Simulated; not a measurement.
# Bands of MoGe₂N₄ bilayer along high-symmetry lines

MoGe₂N₄ bilayer; a = 2.986 Å in the plane. The bands below were taken from an r²SCAN calculation by the program (a plane-wave cutoff of 500 eV and 18 × 18 × 1 k-points). Zero is the top of the valence band.

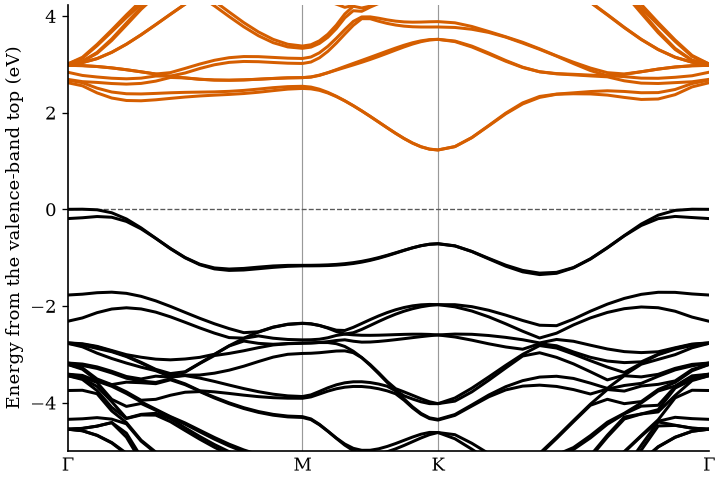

Along this path the valence-band top lies between Γ and M (about 6 % of the way from Γ) and the conduction-band bottom at K. That makes an indirect gap of 1.23 eV. Vertical transitions start at 1.94 eV, at K. The top valence bands (2 of them) reach down to −1.4 eV. Spin–orbit coupling isn't included.

Cost of the run (SCF, bands and DOS, r2SCAN-D4, Ge2MoN4, 14 atoms, k-mesh 18×18×1, cutoff 500 eV): 2.3 min of wall time on 4 threads of Arm Neoverse V1, shared host.
